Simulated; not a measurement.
## Electronic structure of CH₃AlCl₂ in real space

The calculation's input:

```
crystal:
  periodic: [false, false, false]
  atoms:
    - {symbol: Al, position_ang: [-0.638718, 0.884591, -0.102603]}
    - {symbol: C, position_ang: [0.755633, -0.506675, 0.031859]}
    - {symbol: Cl, position_ang: [1.369208, -1.079437, 1.559779]}
    - {symbol: Cl, position_ang: [-0.728723, -1.519886, -0.522193]}
    - {symbol: H, position_ang: [-0.749115, 1.639954, -1.485804]}
    - {symbol: H, position_ang: [-1.442189, 1.212881, 1.213160]}
    - {symbol: H, position_ang: [1.495103, -0.699427, -0.739898]}
basis:
  gaussian: {orbitals: def2-TZVPP}
hamiltonian: {xc: pbe0, dispersion: d4}
output: {orbitals: {seedname: orbitals}}
```

Run with:

```sh
dft run in.yaml --threads 2 --pin off --events-out ev --progress --plain --max-ram 4352MiB
```

Geometry: PBE0-D4/def2-TZVP.

These are results of an electronic-structure code, RKS PBE0-D4/def2-TZVPP, not measurements.

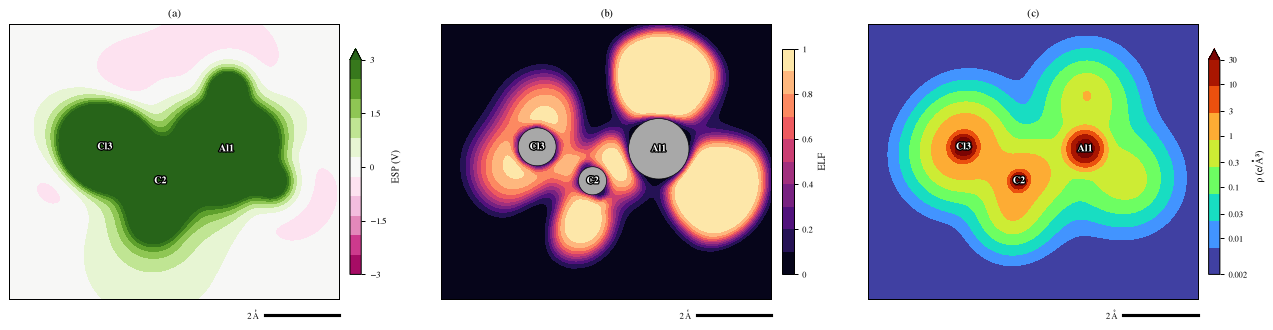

Figure 1. (a) electrostatic potential; (b) ELF; (c) electron density on the plane of atoms Al1, C2 and Cl3. Grey discs cover the atomic cores in the ELF map.

Question: What do the fields say about this system?

Answer: The section cuts through Al, C and Cl sites.
C–Cl (1.74 Å): ρ at the midpoint is about 1.4 e/Å³; the ELF peaks at about 0.90 between the atoms: a covalent bond.
C–Al (1.97 Å): ρ is about 0.68 e/Å³ halfway; the ELF peaks at about 0.95 in the valence shell of C, 0.7 Å from its nucleus, and is about 0.85 at the midpoint.
The ELF also peaks beside Cl3, away from the bonds: lone-pair regions.
In this plane, outside the dense part of the molecule, the potential is most negative (−0.4 V) near Cl3.

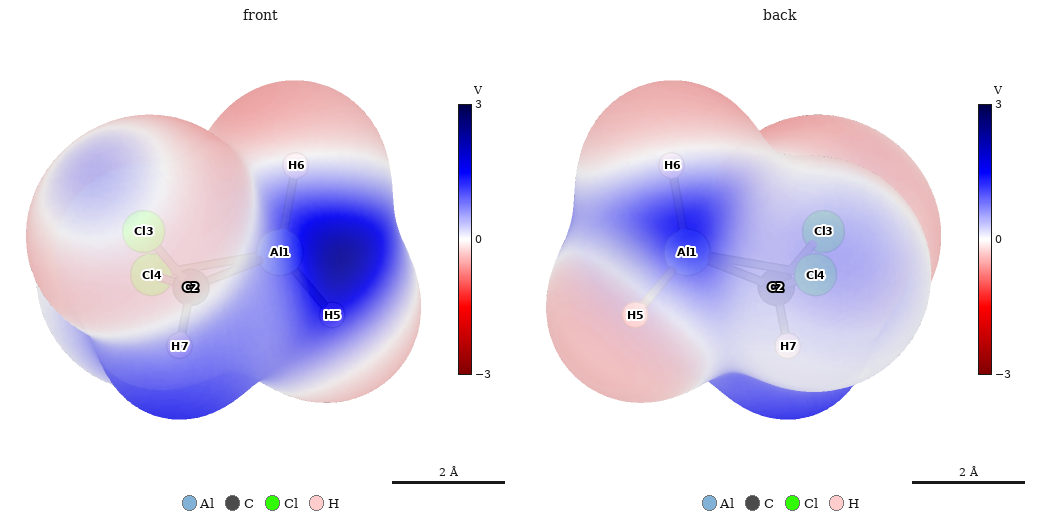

Figure 2. The molecular electrostatic potential painted on the density surface at 0.001 e/bohr³, seen from the front and from behind; the colour scale runs from red (negative) to blue (positive).

Question: Which sites attract a positive test charge, and which a negative one?

Answer: A positive charge is drawn to the negative regions and a negative charge to the positive ones. The most negative region (about −0.5 V) lies over Cl3 and H6, the most positive (about +2.2 V) over Al1. Cl3 shows a σ-hole: about +0.4 V at the tip opposite its bond, against about −0.3 V on its flanks.

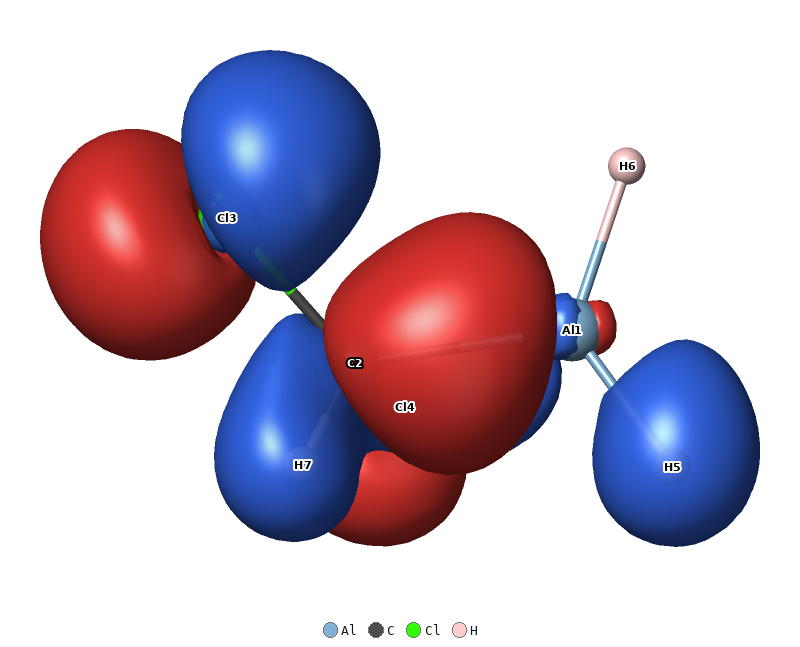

Figure 3. The HOMO at ±0.08 Å⁻³ᐟ² (red and blue are the two phases), seen across its widest extent.

Question: Describe this orbital and give its energy.

Answer: By Hirshfeld shares it lies mainly on Cl3 (about 35 %), C2 (about 25 %), Cl4 (about 15 %) and Al1 (about 15 %); π-antibonding (π*) across Cl3–C2. Its energy is −7.82 eV.

The PBE0-D4/def2-TZVPP single point behind this (7 atoms in its input) took 3.1 s of wall time on 2 threads of Arm Neoverse V2. The host was shared, so the time is rough. The program was a development build.
